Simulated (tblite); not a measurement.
Run report: C4H10S2, molecular dynamics (part 1 of 2)

System: C4H10S2 (methyl propyl disulfide), SMILES CCCSSC.
Method: GFN2-xTB Langevin dynamics, gas phase (tblite 0.8.0).

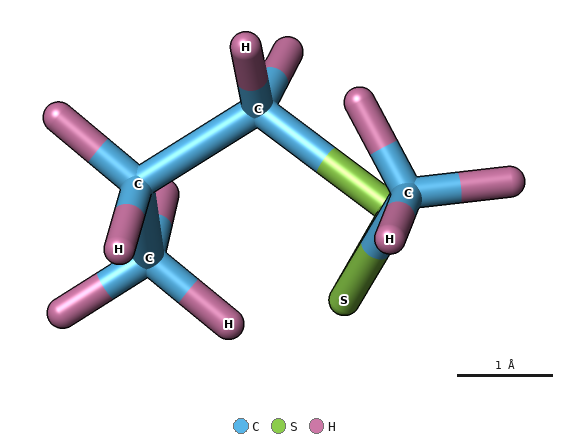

The structure as given in the input (stick view, seen at an oblique angle). Bond lengths as drawn: C–C 1.52 Å, C–H 1.08 to 1.09 Å, C–S 1.83 to 1.84 Å and S–S 2.03 Å.

**Input file**
```
{"job": {"dt": 1.5, "steps": 5000, "equilibration": 400, "friction": 0.005, "h_mass": 4.0, "temperature": 600, "xc": "GFN2-xTB", "basis": "xTB", "kind": "md"}, "charge": 0, "multiplicity": 1}
C     -2.462183    -0.058487    -0.698412
C     -1.319582    -0.758766     0.024078
C     -0.479440     0.210592     0.836588
S      0.419914     1.414641    -0.217636
S      1.711312     0.232190    -1.236956
C      3.180028     0.231531    -0.152313
H     -3.133638     0.413895     0.015680
H     -3.030465    -0.771967    -1.289424
H     -2.073098     0.708750    -1.363913
H     -0.678029    -1.262325    -0.704220
H     -1.717925    -1.519131     0.701068
H     -1.098538     0.833252     1.481015
H      0.260718    -0.310494     1.443925
H      3.505290     1.254036     0.009093
H      3.944789    -0.330837    -0.676632
H      2.940451    -0.251105     0.790325
```

The first line tells a small driver script what to run in tblite; the rest is the geometry in Å.

Hardware: 1 CPU thread, shared host.

Launch command:
```bash
OMP_NUM_THREADS=1 python <driver script> task.json out
```

**What the program printed**
```
t/fs     T/K   E - E0/eV
     0.0    417.2    -0.0000
   337.5    394.4     1.2226
   675.0    920.3     1.5009
  1012.5    569.1     0.7775
  1350.0    330.8     1.0207
  1687.5    616.8     1.2949
  2025.0    785.8     0.6342
  2362.5    530.3     1.0785
  2700.0    651.8     1.4883
  3037.5    507.8     1.3846
  3375.0    582.4     1.2486
  3712.5    422.6     0.6737
  4050.0    594.7     1.0693
  4387.5    819.3     0.9089
  4725.0    536.6     1.1552
  5062.5    515.9     1.3961
  5400.0    727.4     1.4262
  5737.5    516.3     1.1493
  6075.0    688.5     0.9777
  6412.5    759.7     0.9151
  6750.0    513.0     1.3588
  7087.5    546.2     1.2531
  7425.0    579.9     0.9593
  7762.5    756.4     0.9077
  8100.0    900.9     1.1518
```

**Trajectory as extended XYZ (Å, eV, eV/Å), 25 frames, from step=0 to step=5400**
```
16
Properties=species:S:1:pos:R:3:forces:R:3 step=0 time_fs=0.0 energy=-548.84723 temperature=417.2
C    -2.4622   -0.0585   -0.6984    0.0020  -0.0010   0.0010
C    -1.3196   -0.7588    0.0241   -0.0010  -0.0020   0.0000
C    -0.4794    0.2106    0.8366   -0.0020  -0.0030  -0.0010
S     0.4199    1.4146   -0.2176    0.0020   0.0010  -0.0010
S     1.7113    0.2322   -1.2370    0.0030   0.0010   0.0010
C     3.1800    0.2315   -0.1523    0.0000   0.0000   0.0000
H    -3.1336    0.4139    0.0157   -0.0010  -0.0010  -0.0010
H    -3.0305   -0.7720   -1.2894   -0.0010   0.0020  -0.0010
H    -2.0731    0.7087   -1.3639   -0.0010  -0.0010   0.0000
H    -0.6780   -1.2623   -0.7042    0.0000   0.0030   0.0010
H    -1.7179   -1.5191    0.7011    0.0000   0.0010   0.0000
H    -1.0985    0.8333    1.4810    0.0010  -0.0010   0.0000
H     0.2607   -0.3105    1.4439    0.0010   0.0010   0.0000
H     3.5053    1.2540    0.0091   -0.0010  -0.0010   0.0000
H     3.9448   -0.3308   -0.6766   -0.0020   0.0000   0.0000
H     2.9405   -0.2511    0.7903    0.0010   0.0010   0.0000
16
Properties=species:S:1:pos:R:3:forces:R:3 step=225 time_fs=337.5 energy=-547.62467 temperature=394.4
C    -2.9955    0.4836   -0.5554    0.2410  -0.5170  -1.8710
C    -1.8044   -0.0837    0.2820    0.8780   0.1530  -0.8560
C    -0.8564    1.0181    0.8470   -1.9620   0.3460   0.9090
S     0.2735    1.6633   -0.3743   -0.3990   1.5200  -0.7060
S     1.9707    0.7164   -0.1762    2.0490  -0.5350   0.8910
C     3.1806    1.6028    1.0864   -1.9290   2.7150  -1.0060
H    -3.5024    1.3659   -0.2636    0.0100   0.9140   1.3870
H    -3.8553   -0.1922   -0.7736    1.0390  -0.2590   0.4880
H    -2.6608    0.8118   -1.5906    0.2090  -0.6870   1.0370
H    -1.1654   -0.6978   -0.4475   -0.9740   0.4310   1.1370
H    -2.0782   -0.6756    1.1667   -0.3700  -0.0340  -0.6130
H    -1.5316    1.8232    1.2583    0.6520  -0.2130  -0.7760
H    -0.2618    0.7822    1.7269    0.0400  -0.7920  -0.1310
H     4.0843    1.0149    1.1737   -0.4270   0.0870   0.0760
H     2.5375    1.7661    2.0135    1.2820  -0.4260  -1.0870
H     3.3934    2.7084    0.6076   -0.3390  -2.7030   1.1220
16
Properties=species:S:1:pos:R:3:forces:R:3 step=450 time_fs=675.0 energy=-547.34631 temperature=920.3
C    -2.3228    0.6901   -1.7603    2.0740  -0.1540   2.5480
C    -1.7290   -0.4718   -0.8399    0.6810   0.1120  -0.9420
C    -0.9062    0.1495    0.3651    2.2450  -3.6440  -3.4440
S     0.8111    0.7536   -0.3939   -1.1570  -0.9390   0.5440
S     1.7878    0.4543    1.3609    0.8750   1.7930   0.0390
C     2.2081    2.2950    1.6616    2.3470  -0.7190  -0.6880
H    -1.6379    1.1111   -2.5012   -0.3250  -0.7740  -0.1170
H    -2.4067    1.4891   -1.0234   -0.7900   0.3160  -0.3350
H    -3.2489    0.3052   -2.0578   -1.0070   0.1900  -1.0230
H    -1.0547   -1.1078   -1.5225   -0.8100   0.6690   1.3170
H    -2.6337   -1.0900   -0.5735    1.2590   0.5260   0.3760
H    -1.2607    1.0210    0.6683   -1.9180   3.3860   1.5250
H    -0.4868   -0.4687    1.1734   -0.9120  -0.2000  -0.5360
H     3.3666    2.4611    1.4546   -2.2840  -0.5070   0.5070
H     1.9732    2.5992    2.6636   -0.0880  -0.1310   0.2320
H     1.6699    2.8554    0.9166   -0.1880   0.0760  -0.0040
16
Properties=species:S:1:pos:R:3:forces:R:3 step=675 time_fs=1012.5 energy=-548.06974 temperature=569.1
C    -0.2462    0.9108   -2.7565    1.3060   0.4140   0.3480
C    -1.2208    0.5391   -1.6326    0.2600  -0.1170  -0.5700
C    -0.6048    0.5288   -0.2457   -0.1920   0.8640  -0.1020
S     1.1073    0.0580   -0.4295    1.3590  -0.4520  -0.9980
S     1.8716   -0.1903    1.3524    0.4650  -0.1860   1.7770
C     2.4172    1.3856    2.2778   -1.0720  -0.0420  -1.6250
H     0.4526    0.0658   -2.8352   -0.1090   0.2660  -0.2750
H     0.4082    1.7864   -2.5318   -0.8000  -0.3690  -0.1700
H    -0.7234    1.0406   -3.7237   -0.1540   0.0890   0.2170
H    -1.3732   -0.4978   -1.8811   -1.0780  -0.4350   0.1110
H    -2.1195    1.1592   -1.6864    0.0360  -0.2890   0.1820
H    -0.4545    1.5175    0.1387   -0.6350   0.9250   0.3110
H    -1.1264   -0.0639    0.4928   -0.1480  -0.3230  -0.0510
H     2.9710    2.0025    1.5607   -0.3290  -0.0560   0.4140
H     3.0430    0.9880    3.0267    0.5690  -0.2580   0.7080
H     1.5150    1.8512    2.6969    0.5210  -0.0300  -0.2750
16
Properties=species:S:1:pos:R:3:forces:R:3 step=900 time_fs=1350.0 energy=-547.82648 temperature=330.8
C    -0.7815    0.4198   -2.9532   -1.0590   1.6810  -2.2870
C    -1.0272    1.0832   -1.5903    1.3850  -2.9130  -0.1040
C     0.2622    1.1130   -0.7412   -0.2090   1.2250  -2.1080
S     0.7153   -0.3878    0.1450    0.0200  -0.5220  -0.7650
S     1.5752    0.4709    1.6980   -1.0720  -0.4750   1.7110
C     3.2079    1.0784    1.3552    0.9020  -1.2870  -0.7390
H    -0.6726   -0.6177   -2.9795   -0.0620  -1.7130   0.8820
H     0.0534    0.7072   -3.6226   -0.0790   0.8000   0.9090
H    -1.6888    0.6193   -3.6069    0.7310  -0.1360   0.7320
H    -1.7394    0.3938   -1.1579   -0.4220   0.1430   0.5900
H    -1.4310    2.0370   -1.6592   -0.5750   1.6030  -0.3050
H     1.0267    1.3552   -1.5376   -0.1050  -0.1860   1.1740
H     0.1887    1.9317   -0.0277    0.1430  -0.1100   0.1070
H     3.6363    0.7017    0.4098    0.0690  -0.4100   0.8910
H     3.7463    0.9624    2.2865    0.5150  -0.5070  -0.2910
H     3.0832    2.0834    1.2120   -0.1840   2.8050  -0.3980
16
Properties=species:S:1:pos:R:3:forces:R:3 step=1125 time_fs=1687.5 energy=-547.55230 temperature=616.8
C    -1.9090    0.1941   -1.3857    4.5830  -2.9500   1.6860
C    -1.2533    0.8028   -0.1488   -1.2750   0.0120   1.9260
C     0.2057    1.0919   -0.3720   -1.0300  -0.1520   4.2020
S     1.1708   -0.4040   -0.5134    0.8370  -0.8310   0.4050
S     1.6206   -0.9174    1.4380   -0.3730  -0.4790  -0.8190
C     3.0923    0.0676    1.7971    0.3690   1.7740  -1.3600
H    -1.4687   -0.8947   -1.3511   -1.5320   1.4000  -0.4050
H    -1.3445    0.6219   -2.1776   -0.4770   0.5510  -1.0950
H    -2.9193    0.2765   -1.3626   -2.4640  -0.0410  -0.3460
H    -1.3282    0.2910    0.8860   -0.0430  -0.3770  -1.7660
H    -1.8285    1.6898    0.1134    0.2910   0.7950  -0.3450
H     0.3472    1.6279   -1.2149    0.7020   1.7930  -2.5270
H     0.4523    1.6612    0.5794    0.6520  -0.4190  -1.2150
H     4.0287   -0.4590    1.9969   -0.5600  -0.2710   0.0930
H     2.7187    0.6265    2.6786    0.9240   0.1620  -0.6710
H     3.3134    0.7214    0.8237   -0.6050  -0.9680   2.2380
16
Properties=species:S:1:pos:R:3:forces:R:3 step=1350 time_fs=2025.0 energy=-548.21298 temperature=785.8
C    -1.4497   -0.9164    0.1869   -0.2240  -1.8050   1.5010
C    -1.0086    0.3586    0.8940    0.0950  -0.2050   0.8500
C    -0.0330    1.2514    0.1635    0.0280   0.1600  -0.5590
S     1.5363    0.4495   -0.4797   -1.4210   0.6060  -1.1700
S     2.5426   -0.1953    1.0401    1.1220   0.2690   1.6660
C     3.4746    1.3456    1.4563    1.0200   0.5600   1.5360
H    -0.5771   -1.6116    0.0688   -0.7710   0.6290  -0.0990
H    -1.9098   -0.7295   -0.7838    0.0640  -0.0170   0.3070
H    -2.2114   -1.5067    0.8991    1.4410   1.3080  -1.6170
H    -0.4935    0.1447    1.8673   -0.5860  -0.2710  -0.5860
H    -1.9268    0.9161    1.1332    0.3440   0.1760  -0.0550
H    -0.4143    1.6864   -0.7501   -0.3440  -0.2260  -0.4500
H     0.1895    2.1144    0.7765    0.4980   0.0320   0.3760
H     4.1426    1.6366    0.6853    0.2730  -0.0980  -1.2660
H     4.1946    1.2779    2.3206   -1.1090  -0.6430  -0.4240
H     2.8566    2.2217    1.6624   -0.4330  -0.4750  -0.0100
16
Properties=species:S:1:pos:R:3:forces:R:3 step=1575 time_fs=2362.5 energy=-547.76874 temperature=530.3
C    -0.4702   -1.6963    0.9436   -1.4280   0.9580  -2.0350
C    -0.4267   -0.2844    1.4988    2.8730   1.3770  -1.0210
C     0.0693    0.8328    0.4863    0.2720  -0.4410   0.4930
S     1.7355    0.7837   -0.2794    0.1730  -0.6060  -0.7790
S     3.0258    0.4854    1.1812    0.7720  -0.0200   0.9770
C     3.2022    2.1372    1.9197   -1.9430   2.5550  -0.1750
H     0.3523   -1.9148    0.2304   -0.5720   0.3120   0.5220
H    -1.4705   -1.8914    0.4393    1.2330   0.2620   0.2970
H    -0.4230   -2.3285    1.7590    0.2210  -1.5210   1.4250
H     0.4045   -0.2561    2.2771   -1.0360  -0.0820  -0.5120
H    -1.3237    0.1355    1.9119   -0.4890  -0.3460   0.2150
H    -0.4031    0.9637   -0.4896   -0.9560  -0.0090   0.6720
H     0.2027    1.7495    1.0590   -0.8860   0.2230  -0.0880
H     3.9217    2.8394    1.3601   -1.2270  -1.1940   0.6520
H     3.4544    2.1394    2.9760    0.3470  -0.5330  -0.1820
H     2.0723    2.6291    1.9590    2.6460  -0.9360  -0.4610
16
Properties=species:S:1:pos:R:3:forces:R:3 step=1800 time_fs=2700.0 energy=-547.35896 temperature=651.8
C     0.2043   -1.5121   -0.2773    0.3060  -2.5050   0.4870
C     0.6219   -0.4117    0.6759   -2.0680   0.0190   1.4500
C     1.0774    0.8843   -0.1141   -2.1780  -1.7330   1.9890
S     2.8376    0.5065   -0.3538    0.4730   0.3600  -0.8820
S     3.8747    0.4633    1.4234   -1.5170   0.1240  -0.2130
C     4.2154    2.2278    1.4866   -1.3030   1.9790  -1.2680
H     0.9556   -1.9957   -0.9305    0.0040   0.7020   0.4380
H    -0.5627   -1.1169   -0.8696   -0.9610   0.6120  -1.2160
H    -0.3233   -2.4036    0.2157    0.9490   1.1700  -0.0510
H     1.3371   -0.6941    1.4588    0.1230  -0.0720  -0.5070
H    -0.3835   -0.3453    1.2897    1.6060   0.9130  -0.8770
H     0.4401    0.7399   -1.0311    1.3500   1.0150   0.4830
H     0.7762    1.7899    0.5169    0.8700  -0.9340  -1.1740
H     3.4022    3.0866    1.6523    1.0830  -2.3500   0.0460
H     4.5858    2.4243    0.4711    0.2600   0.2450   0.4000
H     4.9686    2.3082    2.2088    1.0040   0.4560   0.8940
16
Properties=species:S:1:pos:R:3:forces:R:3 step=2025 time_fs=3037.5 energy=-547.46263 temperature=507.8
C     1.4190   -2.1428    0.7118   -0.7740   1.9570  -0.4860
C     1.4793   -0.8386    1.5164    2.2350  -1.0230   0.9390
C     1.6529    0.3918    0.5831    0.6730  -0.8840   2.6040
S     3.5078    0.6712    0.4548    0.0540   0.3210  -0.2240
S     4.5731    1.1100    2.1466   -1.3490   1.1450  -0.4580
C     4.5812    3.0068    2.0074    2.5790  -1.3800  -2.6960
H     2.3264   -2.2898    0.2154    1.3160  -0.5070  -0.6890
H     0.6562   -1.9418   -0.0228   -0.3680  -0.3090  -0.5570
H     1.1105   -2.9717    1.2675   -0.1170  -1.1140   0.9620
H     2.4856   -0.9109    2.1890   -2.3740   0.2700  -0.9890
H     0.6008   -0.9269    2.1599    0.1910   1.0420   0.0310
H     1.5353    0.1668   -0.4340   -0.6460  -0.3140  -1.2420
H     0.9997    1.1839    0.9331    0.4930   0.4590  -0.1350
H     5.4324    3.1868    2.6936   -0.9080   0.6180  -0.5660
H     3.6857    3.5582    2.0598   -0.8680   0.0360   0.9740
H     4.8886    3.1775    0.8499   -0.1360  -0.3170   2.5310
16
Properties=species:S:1:pos:R:3:forces:R:3 step=2250 time_fs=3375.0 energy=-547.59865 temperature=582.4
C     2.5804   -2.3299    2.2003   -0.3000   2.4370   0.8760
C     1.9758   -0.8888    2.0811   -1.5250  -0.6620   0.8930
C     2.4257   -0.2946    0.8216    2.8710   1.4730   0.0500
S     4.1781    0.6586    1.1190   -1.3960  -1.0700   0.5020
S     4.1804    1.0877    3.1929   -0.1920   0.2040  -1.8540
C     4.9116    2.7195    2.8294    1.2150  -0.4530   1.8300
H     3.6741   -2.1987    2.1967   -0.5860  -0.5870  -0.0650
H     2.1445   -2.8373    1.3717    0.3380  -0.7480  -0.4300
H     2.2015   -2.7158    3.1296    0.2850  -0.5350   0.2710
H     2.0858   -0.1856    2.9871    0.0390  -1.2400  -1.2050
H     0.8660   -0.9922    1.8790    0.7110  -0.0920   0.7710
H     2.8303   -1.0405    0.1313   -0.7200   0.4980  -0.2410
H     1.7661    0.4909    0.5006    0.0610   0.0460  -0.6630
H     4.6802    3.2525    1.9329   -0.5820  -0.1260  -0.1900
H     5.9771    2.5178    2.8978    0.3730   0.0480  -0.6230
H     4.7568    3.2417    3.7579   -0.5920   0.8080   0.0780
16
Properties=species:S:1:pos:R:3:forces:R:3 step=2475 time_fs=3712.5 energy=-548.17353 temperature=422.6
C     2.8167   -1.9988    2.4350    0.2400   0.8170   0.8130
C     2.1549   -0.5560    2.3916   -0.1180  -1.4640  -1.7120
C     2.9686    0.3001    1.3970    0.5600   0.8440   3.3930
S     4.7777    0.5096    1.9728   -0.7250  -0.5480  -0.6830
S     4.6892    2.1025    3.1526    0.2060   1.1280  -0.0370
C     5.3456    3.5175    2.1032    1.2800  -0.6220   0.0600
H     3.6862   -1.8481    3.1205   -0.6320  -0.5180  -0.4080
H     3.2477   -2.1857    1.4531   -0.2480  -0.3040   0.0550
H     2.2242   -2.9018    2.7826    0.4120   1.5460  -0.4240
H     2.1262   -0.1432    3.3917   -0.2950   0.1350  -0.0930
H     1.1587   -0.5744    1.8454    0.6820  -0.1940   1.2160
H     2.9884   -0.1902    0.4989    0.2080  -0.7240  -2.2010
H     2.5758    1.3107    1.3910   -0.0320   0.0480  -0.3510
H     5.6368    4.3095    2.8067   -0.0770  -0.4360  -0.1690
H     4.5983    3.9253    1.4291    0.0880  -0.3800  -0.0710
H     6.2879    3.1201    1.5775   -1.5490   0.6730   0.6140
16
Properties=species:S:1:pos:R:3:forces:R:3 step=2700 time_fs=4050.0 energy=-547.77791 temperature=594.7
C     1.9264   -0.9878    1.5076   -0.2910   2.8270  -2.7360
C     2.0903    0.5976    1.3494   -0.0410  -0.7310   2.0070
C     3.2915    1.0858    0.5650   -0.5170  -1.7080   1.3890
S     4.7670    1.5349    1.5031    0.1310   0.6220   0.1510
S     4.0376    2.9428    2.7721   -0.1500   0.2400   0.3780
C     3.6287    4.4607    1.8475    1.2260   0.8600  -1.2390
H     2.7630   -1.6101    1.5545    1.5520  -0.2400   0.9820
H     1.5870   -1.1933    0.4984   -0.5690  -0.5330  -0.3760
H     1.1498   -1.2308    2.1570   -0.8390  -0.2810   1.2220
H     2.2576    1.1089    2.3305   -0.8040  -0.5870  -0.2260
H     1.1428    0.9801    0.8943    0.7780  -0.3140   0.4470
H     3.6308    0.3056   -0.0339    0.7340  -1.2290  -1.3810
H     2.9275    1.8592    0.0129   -0.2890   2.4210  -1.6950
H     4.0599    4.4714    0.8376   -0.2810  -0.7670  -0.0060
H     4.1029    5.3668    2.2148    0.1520  -0.1930   0.9830
H     2.5883    4.6766    1.7828   -0.7920  -0.3860   0.1000
```

The tblite run behind this (16 atoms in its input) took 38 s (wall time) on one thread of AMD EPYC 7B13, with a peak memory of 0.51 GiB. The machine was shared, so the time is rough.
